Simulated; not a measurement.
# CuAu/AlN/Al: predicting the conductance of a thicker barrier

How it was computed: unnamed code, plane waves with PAW datasets, PBE. Interfaces are relaxed in a short slab (with D3(BJ) where the barrier is layered), set between ideal electrode layers that go on as semi-infinite leads, and the zero-bias conductance G at 300 K comes from T(E) on a typed mesh. The error is the largest of the program's estimates from energy step, mesh, the leads' potential steps and neutrality; its separate bound for narrow resonances between the energies solved isn't counted and can be far larger. The lower electrode is CuAu (L1_0 001), the upper Al (fcc 001) and the barrier AlN (rock salt 001), on a net of side 2.878 Å; d is the distance between the electrodes' last planes.

Runs in hand:

```tsv
planes in the barrier	d (Å)	G (S/m²)	error (%)	lead step (meV)
2	7.14	7.04e13	17	36
3	9.21	1.24e13	34	37
4	11.29	2.02e12	9	36
5	13.36	4.13e11	21	36
```

Q: A further run has 6 planes, d = 15.43 Å. Fit G ∝ exp(−βd) to the rows shown and predict its conductance.

**Worked fit.** Take y = ln G: 31.88, 30.15, 28.34 and 26.75. The means are d = 10.25 Å and y = 29.28; Σ(Δd Δy) = −17.87 and Σ(Δd)² = 21.51, so the slope is −0.831 Å⁻¹ (β = 0.831 Å⁻¹). At d = 15.43 Å, y = 29.28 − 0.831 × 5.18 = 24.98, or G = 7.04e10 S/m².

**The withheld run.** The run gave 8.47e10 S/m², with an error estimate of 28 % and a lead step of 36 meV. The prediction is 0.831 times that, too low by 17 %. That lies within the runs' own error estimates, carried through the fit.

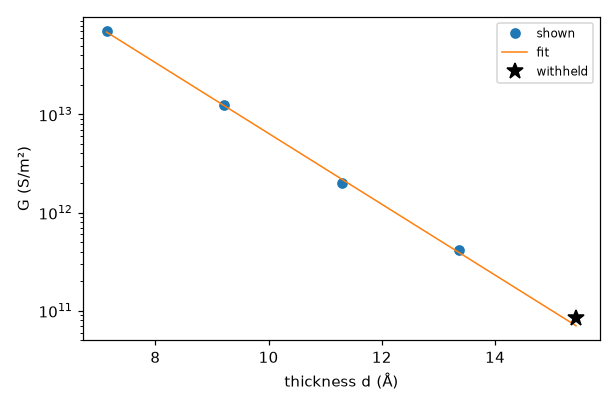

Fit and withheld run.

Caveats: The interfaces are ideal, one cell wide, strained to a common net and relaxed from one registry with their symmetry kept. PBE's gaps are too small, so true decay constants are likely larger where the Fermi level lies deep in a gap. No spin-orbit coupling, phonons, disorder or image charges enter. The rows shown are chosen by tests on error estimates (under 100 to 120 %), lead steps (under 150 meV, though the program warns over 25), intact interfaces and, for fits, a steady trend in the rows shown; the data set holds 414 series of this kind, and not all pass.

Wall times in the study that this comes from, which may hold more runs than are used here (PBE, cutoff 420 eV), all on 4 threads of Arm Neoverse V2, shared host:

| run | formula | atoms | k-mesh | wall time |
| --- | --- | --- | --- | --- |
| cell relaxation | CuAu | 2 | 12×12×9 | 4 s |
| cell relaxation | Al | 2 | 12×12×8 | 1.4 s |
| relaxation of atoms | Al4CuAuN2 | 16 | 8×8×1 | 45 s |
| SCF and transmission | Al10Cu7Au8N2 | 27 | 10×10×1 | 2.6 min |
| SCF and transmission | Al11Cu7Au8N3 | 29 | 10×10×1 | 2.8 min |
| SCF and transmission | Al12Cu7Au8N4 | 31 | 10×10×1 | 2.9 min |
| SCF and transmission | Al13Cu7Au8N5 | 33 | 10×10×1 | 3.1 min |
| SCF and transmission | Al14Cu7Au8N6 | 35 | 10×10×1 | 3.4 min |

[Logs are printed without paths, hosts, clocks, repeated set-up lines and the standing remarks that a program may print on its own settings, such as how far it seeks lower states.]
